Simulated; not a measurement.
```yaml
atoms:
  - { symbol: Al, position_ang: [0.3313, -0.2482, -0.2332] }
  - { symbol: O, position_ang: [2.0355, -0.3662, -0.2021] }
  - { symbol: C, position_ang: [-0.6260, -1.6460, 0.7243] }
  - { symbol: C, position_ang: [-0.5410, 1.1256, -1.3156] }
  - { symbol: H, position_ang: [0.7782, 1.1239, 1.8531] }
  - { symbol: H, position_ang: [0.0826, 1.3910, 1.7640] }
  - { symbol: H, position_ang: [2.6023, 0.2327, -0.6846] }
  - { symbol: H, position_ang: [-0.9979, -2.4100, 0.0329] }
  - { symbol: H, position_ang: [0.0161, -2.1510, 1.4503] }
  - { symbol: H, position_ang: [-1.4986, -1.2538, 1.2556] }
  - { symbol: H, position_ang: [0.0679, 2.0273, -1.4265] }
  - { symbol: H, position_ang: [-0.7445, 0.7515, -2.3253] }
  - { symbol: H, position_ang: [-1.5057, 1.4232, -0.8931] }
```

The reactant side of a reaction path; geometry: PBE0-D4/def2-TZVP.

Method: RKS PBE0-D4/def2-TZVPP.

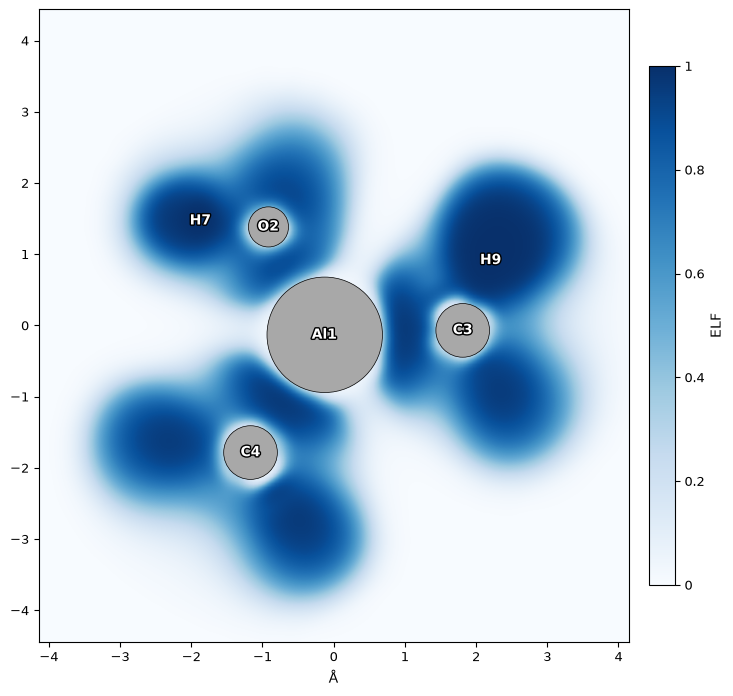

C₂H₇AlO···H₂. Electron localisation function on the plane of atoms O2, Al1 and C4. Grey discs cover the atomic cores.

### What does the map show?

- The section cuts through Al, O, C and H sites.
- Al1···H9 (2.56 Å): the ELF climbs to about 1 towards the hydrogen.
- Al–O (1.71 Å): the ELF peaks at about 0.90 in the valence shell of O, 0.6 Å from its nucleus, and is about 0.45 at the midpoint.
- C–Al (1.95 Å): the ELF peaks at about 0.95 between the atoms: a shared but strongly polarised pair.
- O–H (0.96 Å): the ELF climbs to about 1 towards the hydrogen (an ordinary covalent bond to hydrogen).
- C–H (1.09 Å): the ELF climbs to about 1 towards the hydrogen; an ordinary covalent bond to hydrogen.
- The ELF also peaks beside O2, away from the bonds: lone-pair regions.

The PBE0-D4/def2-TZVPP run behind this (13 atoms in its input) took 2.5 s on 4 threads of Arm Neoverse V1. Launch command: `dft run in.yaml --threads 4 --pin off --events-out ev --progress --plain --max-ram 9574MiB`. The host was shared with other jobs. The program was a development build.
